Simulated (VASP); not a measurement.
# SnSe2: accuracy against cost in the precision settings and PAW data sets

A convergence test on SnSe2: the precision settings and PAW data sets. The series runs use PBEsol. The precision settings tried: PREC = Low; PREC = Medium; PREC = Normal; PREC = Single; PREC = Accurate; LREAL = Auto; ADDGRID = .TRUE.; LASPH = .TRUE.. The PAW data sets tried: minimal 64: Sn Se; recommended 64: Sn_d Se; recommended 54: Sn_d Se; gw 64: Sn_d_GW Se_GW. The start is a cell from a database of measured crystal structures.

Method: PBEsol; plane waves and PAW (Sn_d, Se), in the first sound run; inputs show where later runs differ, in VASP 6.6.1.

### 1. The starting structure

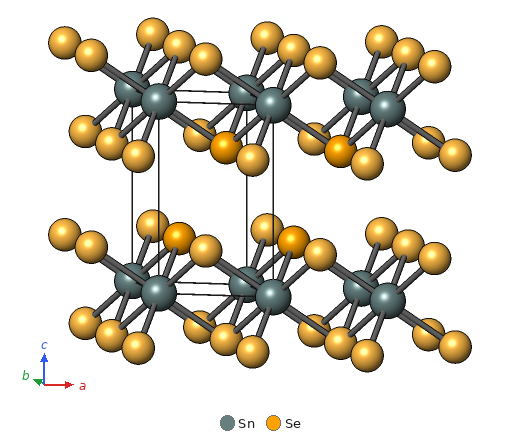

The starting structure, seen slightly off an axis (tin teal, selenium orange). 2×1×1 cells are drawn. Some periodic images of atoms are drawn too.

As a file:

```cif
data_structure
_symmetry_space_group_name_H-M 'P 1'
_symmetry_Int_Tables_number 1
_cell_length_a 3.8110
_cell_length_b 3.8110
_cell_length_c 6.1360
_cell_angle_alpha 90.000
_cell_angle_beta 90.000
_cell_angle_gamma 120.000
_cell_volume 77.18
loop_
_atom_site_label
_atom_site_type_symbol
_atom_site_fract_x
_atom_site_fract_y
_atom_site_fract_z
_atom_site_occupancy
Sn1 Sn 0.00000 0.00000 0.00000 1
Se2 Se 0.33333 0.66667 0.24900 1
Se3 Se 0.66667 0.33333 0.75100 1
```

### 2. Precision settings: PREC = Low

PREC sets the FFT grids, and LREAL, ADDGRID and LASPH trade speed for accuracy. PBEsol restores the gradient expansion of exchange and is tuned for the cells of solids.

The input, INCAR:

```
SYSTEM = SnSe2
PREC = Low
ENCUT = 400
EDIFF = 1E-06
NELM = 100
ISMEAR = -1
SIGMA = 0.05
LREAL = .FALSE.
ALGO = Normal
GGA = PS
NBANDS = 19
LORBIT = 11
LWAVE = .FALSE.
LCHARG = .FALSE.
KPAR = 4
ISIF = 2
```

The input, POSCAR:

```
SnSe2
1.0
    3.8110000000      0.0000000000      0.0000000000
   -1.9055000000      3.3004228138      0.0000000000
    0.0000000000      0.0000000000      6.1360000000
Sn Se
1 2
Direct
    0.0000000000      0.0000000000      0.0000000000
    0.3333333333      0.6666666667      0.2490000000
    0.6666666667      0.3333333333      0.7510000000
```

The input, KPOINTS:

```
Automatic mesh
0
Gamma
7 7 4
0 0 0
```

Potentials, in the order of the species: Sn_d and Se (PBE family, release 64).

The run is started by

```console
mpirun -np 4 vasp_std
```

The program printed:

```text
[banner, memory and clock lines left out]
running    4 mpi-ranks, on    1 nodes
 distrk:  each k-point on    1 cores,    4 groups
 distr:  one band on    1 cores,    1 groups

 POSCAR found type information on POSCAR SnSe
 POSCAR found :  2 types and       3 ions
|                                                                             |
|               ----> ADVICE to this user running VASP <----                  |
|                                                                             |
|     You enforced a specific xc type in the INCAR file but a different       |
|     [... a line on the potential file left out ...]
|     I HOPE YOU KNOW WHAT YOU ARE DOING!                                     |
|                                                                             |

 LDA part: xc-table for (Slater+PW92), standard interpolation
 POSCAR, INCAR and KPOINTS ok, starting setup
 FFT: planning ... GRIDC
 FFT: planning ... GRID_SOFT
 FFT: planning ... GRID
 WAVECAR not read
 entering main loop
       N       E                     dE             d eps       ncg     rms          rms(c)
DAV:   1     0.183008755089E+03    0.18301E+03   -0.10647E+04  1073   0.129E+03
DAV:   2     0.684350649246E+01   -0.17617E+03   -0.17087E+03  1157   0.348E+02
DAV:   3    -0.126124445419E+02   -0.19456E+02   -0.19104E+02  1333   0.108E+02
DAV:   4    -0.132100574569E+02   -0.59761E+00   -0.59678E+00  1272   0.199E+01
DAV:   5    -0.132241475328E+02   -0.14090E-01   -0.14089E-01  1483   0.314E+00    0.520E+00
DAV:   6    -0.129698304653E+02    0.25432E+00   -0.47046E-01  1596   0.812E+00    0.330E+00
DAV:   7    -0.129392097056E+02    0.30621E-01   -0.16192E-01  1361   0.292E+00    0.884E-01
DAV:   8    -0.129370483653E+02    0.21613E-02   -0.12230E-02  1395   0.119E+00    0.266E-01
DAV:   9    -0.129371068259E+02   -0.58461E-04   -0.11960E-03  1183   0.255E-01    0.766E-02
DAV:  10    -0.129371116626E+02   -0.48367E-05   -0.89447E-05  1394   0.639E-02    0.282E-02
DAV:  11    -0.129371261737E+02   -0.14511E-04   -0.21036E-05  1142   0.270E-02    0.489E-03
DAV:  12    -0.129371266838E+02   -0.51005E-06   -0.11551E-06   992   0.873E-03
   1 F= -.12937127E+02 E0= -.12937102E+02  d E =-.491213E-04
```

Wall time 4.2 s (4 MPI ranks of AMD EPYC 7R43, shared host); peak memory 0.4 GiB.

Lines that name or quote the potential files are left out of all logs, and their timing lines are given in words.

Parts of OUTCAR (step 2):

```text
ion  position               nearest neighbor table
   1  0.000  0.000  0.000-   2 2.68   3 2.68   2 2.68   3 2.68   3 2.68   2 2.68
   2  0.333  0.667  0.249-   1 2.68   1 2.68   1 2.68
   3  0.667  0.333  0.751-   1 2.68   1 2.68   1 2.68

  LATTYP: Found a hexagonal cell.
 ALAT       =     3.8110000000
 C/A-ratio  =     1.6100760955

 Subroutine GETGRP returns: Found 12 space group operations
 (whereof 12 operations were pure point group operations)

The static configuration has the point symmetry D_3d.

 Found     28 irreducible k-points:

   k-points           NKPTS =     28   k-points in BZ     NKDIM =     28   number of bands    NBANDS=     19

   dimension x,y,z NGX =    20 NGY =   20 NGZ =   30
   dimension x,y,z NGXF=    20 NGYF=   20 NGZF=   32

   ENCUT  =  400.0 eV  29.40 Ry    5.42 a.u.   6.21  6.21 10.01*2*pi/ulx,y,z

   NELECT =      26.0000    total number of electrons

 k-points in reciprocal lattice and weights: Automatic mesh
   0.00000000  0.00000000  0.00000000       0.005
   0.14285714  0.00000000  0.00000000       0.031
   0.28571429 -0.00000000  0.00000000       0.031
   0.42857143 -0.00000000  0.00000000       0.031
   0.14285714  0.14285714  0.00000000       0.031
   0.28571429  0.14285714  0.00000000       0.061
   0.42857143  0.14285714  0.00000000       0.031
   0.28571429  0.28571429  0.00000000       0.031
   0.00000000  0.00000000  0.25000000       0.010
[...]
0.42857143  0.14285714  0.50000000       0.031
   0.28571429  0.28571429  0.50000000       0.031

 average (electrostatic) potential at core
       1-102.4805       2 -53.2940       3 -53.2940

 E-fermi :   4.4363

 k-point     1 :       0.0000    0.0000    0.0000
  band No.  band energies     occupation
    ...
      9       3.3526      2.00000
     10       3.3526      2.00000
     11       3.6669      2.00000
     12       3.6670      2.00000
     13       4.0612      1.99890
     14       5.0545      0.00001
     15       6.8894      0.00000
     16       8.6357      0.00000
     17       8.6357      0.00000
     18      12.0877      0.00000
    ...

 k-point     2 :       0.1429    0.0000    0.0000
  band No.  band energies     occupation
    ...
      9       1.6460      2.00000
     10       2.6645      2.00000
     11       2.7186      2.00000
     12       3.9367      1.99991
     13       4.0523      1.99908
     14       6.2446      0.00000
     15       7.6206      0.00000
     16       8.5608      0.00000
     17       9.0221      0.00000
     18      11.4386      0.00000
    ...

 k-point     3 :       0.2857   -0.0000    0.0000
  band No.  band energies     occupation
    ...
      9       0.1603      2.00000
     10       1.4124      2.00000
     11       1.8715      2.00000
     12       3.7173      2.00000
     13       3.8965      1.99996
     14       5.7785      0.00000
     15       7.9677      0.00000
     16       9.4870      0.00000
     17       9.8557      0.00000
     18      10.5114      0.00000
    ...

  Total        1.0396687      1.0396687      1.9084518      0.0000000      0.0000000      0.0000000
  in kB       21.5829926     21.5829926     39.6184885      0.0000000      0.0000000      0.0000000
  external PRESSURE =      27.5948246 kB  Pullay stress =       0.0000000 kB

  energy-cutoff  :      400.00
  volume of cell :       77.18
      direct lattice vectors                 reciprocal lattice vectors
     3.811000000  0.000000000  0.000000000     0.262398321  0.151495741  0.000000000
    -1.905500000  3.300422814  0.000000000     0.000000000  0.302991482  0.000000000
     0.000000000  0.000000000  6.136000000     0.000000000  0.000000000  0.162972621

 POSITION                                       TOTAL-FORCE (eV/Angst)
 -----------------------------------------------------------------------------------
      0.00000      0.00000      0.00000        -0.000000      0.000000      0.000000
     -0.00000      2.20028      1.52786        -0.000000      0.000000      0.623255
      1.90550      1.10014      4.60814         0.000000      0.000000     -0.623255
 -----------------------------------------------------------------------------------
    total drift:                               -0.000000      0.000000      0.000000

  FREE ENERGIE OF THE ION-ELECTRON SYSTEM (eV)
  ---------------------------------------------------
  free  energy   TOTEN  =       -12.9371266838 eV

  energy  without entropy=      -12.9370775625  energy(sigma->0) =      -12.93710212

 total charge
# of ion       s       p       d       tot
------------------------------------------
    1        1.053   1.071  10.118  12.242
    2        1.485   2.318   0.030   3.833
    3        1.485   2.318   0.030   3.833
--------------------------------------------------
tot          4.023   5.707  10.177  19.907

[... 3 further parts left out ...]
```

The gap is read on the k-mesh alone, so it is an upper bound where the band edges lie off the mesh. Spin-orbit coupling is off here; with elements this heavy it splits and shifts levels by tenths of an eV or more. The PAW data sets were made with PBE, which is usual practice but a small mismatch for other functionals.

This step gave:

| Item | Value |
| --- | --- |
| SCF cycles | 12 |
| electrons | 26 |
| bands | 19 |
| irreducible k-points | 28 |
| symmetry operations | 12 |
| free energy (TOTEN) | -12.94 eV |
| Fermi energy | 4.436 eV |
| pressure | 2.759 GPa |
| metallic | no |
| valence top at k | 0, 0, 0 |
| conduction bottom at k | 0, 0.4286, 0.25 |
| least direct gap at k | 0, 0, 0 |
| gap on the k-mesh | 0.7287 eV |
| least direct gap on the k-mesh | 0.9933 eV |

The series starts at -4.3124 eV an atom and 2.76 GPa, after 12 cycles in 4.2 s.

### 3. Precision settings: PREC = Medium

INCAR: that of step 2 with these lines changed.

```diff
@@ -1,3 +1,3 @@
 SYSTEM = SnSe2
-PREC = Low
+PREC = Medium
 ENCUT = 400
```

POSCAR is that of step 2.

KPOINTS is that of step 2.

The run is started by

```console
mpirun -np 4 vasp_std
```

The program printed:

```text
[banner, memory and clock lines left out]
running    4 mpi-ranks, on    1 nodes
[...]
[... a notice as in an earlier step ...]

 LDA part: xc-table for (Slater+PW92), standard interpolation
 POSCAR, INCAR and KPOINTS ok, starting setup
[...]
entering main loop
       N       E                     dE             d eps       ncg     rms          rms(c)
DAV:   1     0.183006700835E+03    0.18301E+03   -0.10647E+04  1073   0.129E+03
DAV:   2     0.684238881120E+01   -0.17616E+03   -0.17087E+03  1157   0.348E+02
DAV:   3    -0.126134141849E+02   -0.19456E+02   -0.19104E+02  1333   0.108E+02
DAV:   4    -0.132110099069E+02   -0.59760E+00   -0.59677E+00  1272   0.199E+01
[...]
DAV:  10    -0.129376226513E+02   -0.44161E-05   -0.89467E-05  1391   0.640E-02    0.281E-02
DAV:  11    -0.129376367812E+02   -0.14130E-04   -0.20688E-05  1148   0.269E-02    0.486E-03
DAV:  12    -0.129376372707E+02   -0.48951E-06   -0.11437E-06   981   0.874E-03
   1 F= -.12937637E+02 E0= -.12937613E+02  d E =-.490982E-04
```

Wall time 4.6 s (4 MPI ranks); peak memory 0.42 GiB.

From OUTCAR (step 3):

```text
  Total        0.9622703      0.9622703      1.8662886      0.0000000      0.0000000     -0.0000000
  in kB       19.9762413     19.9762413     38.7432015      0.0000000      0.0000000     -0.0000000
  external PRESSURE =      26.2318947 kB  Pullay stress =       0.0000000 kB

 POSITION                                       TOTAL-FORCE (eV/Angst)
 -----------------------------------------------------------------------------------
      0.00000      0.00000      0.00000        -0.000000      0.000000      0.000000
     -0.00000      2.20028      1.52786         0.000000     -0.000000      0.623237
      1.90550      1.10014      4.60814        -0.000000      0.000000     -0.623237
 -----------------------------------------------------------------------------------
    total drift:                                0.000000     -0.000000      0.000000

  FREE ENERGIE OF THE ION-ELECTRON SYSTEM (eV)
  ---------------------------------------------------
  free  energy   TOTEN  =       -12.9376372707 eV

  energy  without entropy=      -12.9375881725  energy(sigma->0) =      -12.93761272

[... 2 parts as in an earlier step ...]

[... 1 further part left out ...]
[key lines of the parts left out:]
E-fermi :   4.4362
```

Against the first of the series the energy moves by -0.17 meV an atom and the pressure by -0.14 GPa, after 12 cycles in 4.6 s.

### 4. Precision settings: PREC = Normal

INCAR: that of step 3 with these lines changed.

```diff
@@ -1,3 +1,3 @@
 SYSTEM = SnSe2
-PREC = Medium
+PREC = Normal
 ENCUT = 400
```

POSCAR is that of step 3.

KPOINTS is that of step 3.

The run is started by

```console
mpirun -np 4 vasp_std
```

The program printed:

```text
[... set-up lines as in an earlier step ...]
 entering main loop
       N       E                     dE             d eps       ncg     rms          rms(c)
DAV:   1     0.183006913742E+03    0.18301E+03   -0.10647E+04  1073   0.129E+03
DAV:   2     0.684282290459E+01   -0.17616E+03   -0.17087E+03  1157   0.348E+02
DAV:   3    -0.126129047034E+02   -0.19456E+02   -0.19104E+02  1333   0.108E+02
DAV:   4    -0.132104983278E+02   -0.59759E+00   -0.59676E+00  1272   0.199E+01
[...]
DAV:  10    -0.129370089720E+02   -0.43270E-05   -0.89435E-05  1391   0.639E-02    0.281E-02
DAV:  11    -0.129370230290E+02   -0.14057E-04   -0.20605E-05  1148   0.268E-02    0.486E-03
DAV:  12    -0.129370235149E+02   -0.48593E-06   -0.11417E-06   981   0.873E-03
   1 F= -.12937024E+02 E0= -.12936999E+02  d E =-.490942E-04
```

It took 4.6 s on 4 MPI ranks; peak memory 0.46 GiB.

Parts of OUTCAR (step 4):

```text
  Total        0.9657479      0.9657479      1.8500785      0.0000000      0.0000000     -0.0000000
  in kB       20.0484350     20.0484350     38.4066875      0.0000000      0.0000000     -0.0000000
  external PRESSURE =      26.1678525 kB  Pullay stress =       0.0000000 kB

 POSITION                                       TOTAL-FORCE (eV/Angst)
 -----------------------------------------------------------------------------------
      0.00000      0.00000      0.00000        -0.000000      0.000000      0.000000
     -0.00000      2.20028      1.52786         0.000000      0.000000      0.622626
      1.90550      1.10014      4.60814        -0.000000      0.000000     -0.622626
 -----------------------------------------------------------------------------------
    total drift:                                0.000000      0.000000     -0.000000

  FREE ENERGIE OF THE ION-ELECTRON SYSTEM (eV)
  ---------------------------------------------------
  free  energy   TOTEN  =       -12.9370235149 eV

  energy  without entropy=      -12.9369744207  energy(sigma->0) =      -12.93699897

[... 2 parts as in an earlier step ...]

[... 1 further part left out ...]
[key lines of the parts left out:]
E-fermi :   4.4361
```

Against the first of the series the energy moves by +0.03 meV an atom and the pressure by -0.14 GPa, after 12 cycles in 4.6 s.

### 5. Precision settings: PREC = Single

INCAR: that of step 4 with these lines changed.

```diff
@@ -1,3 +1,3 @@
 SYSTEM = SnSe2
-PREC = Normal
+PREC = Single
 ENCUT = 400
```

POSCAR is that of step 4.

KPOINTS is that of step 4.

The run is started by

```console
mpirun -np 4 vasp_std
```

The program printed:

```text
[... set-up lines as in an earlier step ...]
 entering main loop
       N       E                     dE             d eps       ncg     rms          rms(c)
DAV:   1     0.183007234095E+03    0.18301E+03   -0.10647E+04  1073   0.129E+03
DAV:   2     0.684269645632E+01   -0.17616E+03   -0.17087E+03  1157   0.348E+02
DAV:   3    -0.126131251981E+02   -0.19456E+02   -0.19104E+02  1333   0.108E+02
DAV:   4    -0.132107056488E+02   -0.59758E+00   -0.59675E+00  1272   0.199E+01
[...]
DAV:  10    -0.129374047699E+02   -0.44908E-05   -0.89472E-05  1391   0.639E-02    0.281E-02
DAV:  11    -0.129374189642E+02   -0.14194E-04   -0.20756E-05  1148   0.269E-02    0.487E-03
DAV:  12    -0.129374194573E+02   -0.49314E-06   -0.11494E-06   989   0.874E-03
   1 F= -.12937419E+02 E0= -.12937395E+02  d E =-.490994E-04
```

Elapsed: 7.4 s, on 4 MPI ranks; peak memory 0.42 GiB.

Parts of OUTCAR (step 5):

```text
  Total        0.9704843      0.9704843      1.8359089      0.0000000      0.0000000      0.0000000
  in kB       20.1467611     20.1467611     38.1125336      0.0000000      0.0000000      0.0000000
  external PRESSURE =      26.1353519 kB  Pullay stress =       0.0000000 kB

 POSITION                                       TOTAL-FORCE (eV/Angst)
 -----------------------------------------------------------------------------------
      0.00000      0.00000      0.00000        -0.000000      0.000000      0.000000
     -0.00000      2.20028      1.52786        -0.000000      0.000000      0.622269
      1.90550      1.10014      4.60814         0.000000     -0.000000     -0.622269
 -----------------------------------------------------------------------------------
    total drift:                                0.000000     -0.000000      0.000000

  FREE ENERGIE OF THE ION-ELECTRON SYSTEM (eV)
  ---------------------------------------------------
  free  energy   TOTEN  =       -12.9374194573 eV

  energy  without entropy=      -12.9373703579  energy(sigma->0) =      -12.93739491

[... 2 parts as in an earlier step ...]

[... 1 further part left out ...]
[key lines of the parts left out:]
E-fermi :   4.4362
```

Against the first of the series the energy moves by -0.10 meV an atom and the pressure by -0.15 GPa, after 12 cycles in 7.4 s.

### 6. Precision settings: PREC = Accurate

INCAR: that of step 5 with these lines changed.

```diff
@@ -1,3 +1,3 @@
 SYSTEM = SnSe2
-PREC = Single
+PREC = Accurate
 ENCUT = 400
```

POSCAR is that of step 5.

KPOINTS is that of step 5.

The run is started by

```console
mpirun -np 4 vasp_std
```

The program printed:

```text
[... set-up lines as in an earlier step ...]
 entering main loop
       N       E                     dE             d eps       ncg     rms          rms(c)
DAV:   1     0.183007100386E+03    0.18301E+03   -0.10647E+04  1073   0.129E+03
DAV:   2     0.684285463609E+01   -0.17616E+03   -0.17087E+03  1157   0.348E+02
DAV:   3    -0.126128746435E+02   -0.19456E+02   -0.19104E+02  1333   0.108E+02
DAV:   4    -0.132104505926E+02   -0.59758E+00   -0.59675E+00  1272   0.199E+01
[...]
DAV:  10    -0.129369495529E+02   -0.43185E-05   -0.89429E-05  1391   0.639E-02    0.281E-02
DAV:  11    -0.129369636026E+02   -0.14050E-04   -0.20597E-05  1148   0.268E-02    0.486E-03
DAV:  12    -0.129369640879E+02   -0.48532E-06   -0.11416E-06   981   0.873E-03
   1 F= -.12936964E+02 E0= -.12936940E+02  d E =-.490927E-04
```

Elapsed: 7.8 s, on 4 MPI ranks; peak memory 0.58 GiB.

Parts of OUTCAR (step 6):

```text
  Total        0.9690837      0.9690837      1.8484327      0.0000000      0.0000000      0.0000000
  in kB       20.1176843     20.1176843     38.3725226      0.0000000      0.0000000      0.0000000
  external PRESSURE =      26.2026304 kB  Pullay stress =       0.0000000 kB

 POSITION                                       TOTAL-FORCE (eV/Angst)
 -----------------------------------------------------------------------------------
      0.00000      0.00000      0.00000         0.000000      0.000000     -0.000000
     -0.00000      2.20028      1.52786         0.000000     -0.000000      0.622606
      1.90550      1.10014      4.60814        -0.000000      0.000000     -0.622606
 -----------------------------------------------------------------------------------
    total drift:                                0.000000      0.000000     -0.000000

  FREE ENERGIE OF THE ION-ELECTRON SYSTEM (eV)
  ---------------------------------------------------
  free  energy   TOTEN  =       -12.9369640879 eV

  energy  without entropy=      -12.9369149952  energy(sigma->0) =      -12.93693954

[... 2 parts as in an earlier step ...]

[... 1 further part left out ...]
[key lines of the parts left out:]
E-fermi :   4.4361
```

Against the first of the series the energy moves by +0.05 meV an atom and the pressure by -0.14 GPa, after 12 cycles in 7.8 s.

(Part 1 of 2 ends here.)

[Lines on the potential files, build, host, timing and source positions are cut from VASP's logs without a mark.]

[Logs are printed without paths, hosts, clocks, repeated set-up lines and the standing remarks that a program may print on its own settings, such as how far it seeks lower states.]

[Hosts, paths, dates, database ids (printed as entryN), source tags and the programs' standing remarks are cut or masked in the printed files.]

[A measured line is paired with the nearest computed mode of its activity, which favours agreement.]

[In band tables of VASP the shares of atoms and orbitals are scaled to a sum of 1 inside the atoms' spheres.]
